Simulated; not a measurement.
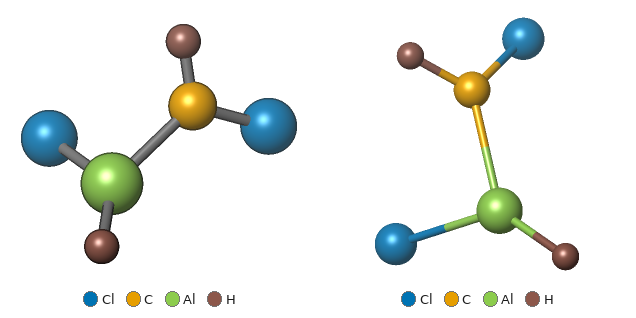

The same structure drawn twice, from different directions.

The species has charge +1 and is a spin singlet. The geometry was computed by an optimisation with PBE-D4/def2-SVP. No frequency run is at hand to confirm it as a minimum.

Q: What is the molecular formula?

A: CH₂AlCl₂⁺, 6 atoms: 1 carbon, 2 hydrogen, 1 aluminium and 2 chlorine.

Q: Which point group does it belong to?

A: C1.

Q: How many bonds of each kind are drawn?

A: 1 C–Cl, 1 C–Al, 1 C–H, 1 Al–Cl, 1 Al–H. Sticks follow a distance rule.

Q: How many atoms are distinct by symmetry?

A: 6: 1 Cl, 1 C, 1 Al, 1 Cl, 1 H, 1 H.

The calculation behind this (6 atoms in its input) needed 29 s of wall time on 2 threads of Arm Neoverse V1. The host was shared, so the time is rough. The program was a development build.
